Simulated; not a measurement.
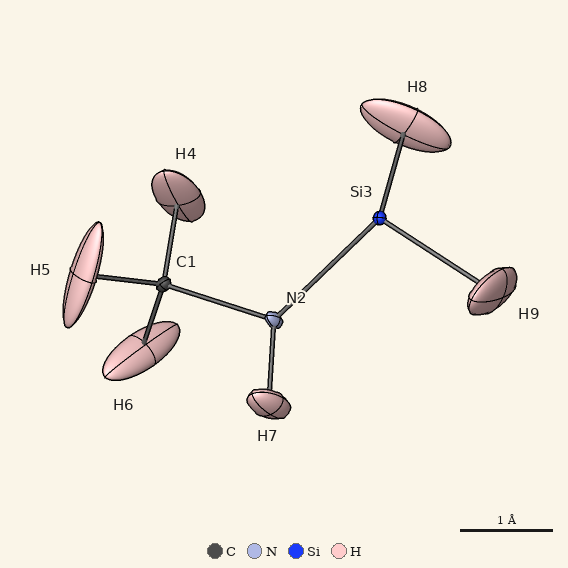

Displacement ellipsoids at the 50 % level, from the internal vibrations of the free molecule (harmonic, no overall translation or rotation; no half-axis is drawn under 0.075 Å). Charge 0, doublet. Vibrations computed with UKS PBE0-D4/def2-TZVP. Temperature: 400 K.

Give the displacement parameters, one line for each set of equivalent atoms.

| atom | U_eq (Å²) | rms amplitudes (Å) |
| --- | --- | --- |
| C1 | 0.0021 | 0.026, 0.042, 0.061 |
| N2 | 0.0043 | 0.029, 0.057, 0.093 |
| Si3 | 0.00070 | 0.017, 0.024, 0.035 |
| H4 | 0.0550 | 0.077, 0.162, 0.364 |
| H5 | 0.0628 | 0.081, 0.143, 0.402 |
| H6 | 0.0652 | 0.087, 0.136, 0.412 |
| H7 | 0.0229 | 0.084, 0.119, 0.218 |
| H8 | 0.0548 | 0.088, 0.186, 0.350 |
| H9 | 0.0586 | 0.090, 0.180, 0.367 |

The PBE0-D4/def2-TZVP vibrational analysis behind this (9 atoms in its input) took 1.9 min on 2 threads (processor not recorded). The program was a development build.
